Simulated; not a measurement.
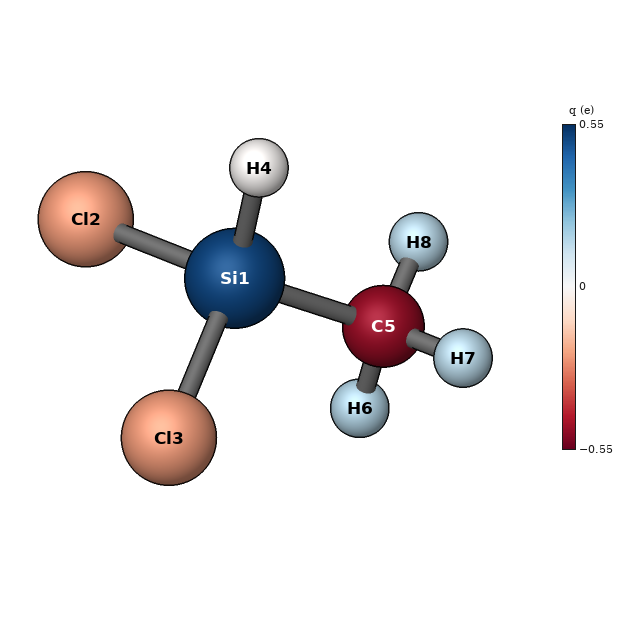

Atoms are coloured by their Mulliken charges. The computed structure is the end point of a PBE0-D4/def2-TZVP optimisation. Level of theory: RKS PBE0-D4/def2-TZVP.

### Which atom carries the highest charge (most positive or least negative)?

Si1 (0.50 e).

### And the lowest?

C5 (−0.48 e).

Give the Mulliken charges atom by atom.

```json
{"atom": "Si1", "value (e)": "0.50"}
{"atom": "Cl2", "value (e)": "−0.23"}
{"atom": "Cl3", "value (e)": "−0.23"}
{"atom": "H4", "value (e)": "−0.01"}
{"atom": "C5", "value (e)": "−0.48"}
{"atom": "H6", "value (e)": "0.15"}
{"atom": "H7", "value (e)": "0.15"}
{"atom": "H8", "value (e)": "0.15"}
```

Mulliken values depend strongly on the basis set and can even reverse the polarity of a bond.

The PBE0-D4/def2-TZVP relaxation behind this (8 atoms in its input) took 8.5 s on 4 threads (processor not recorded). The program was a development build.
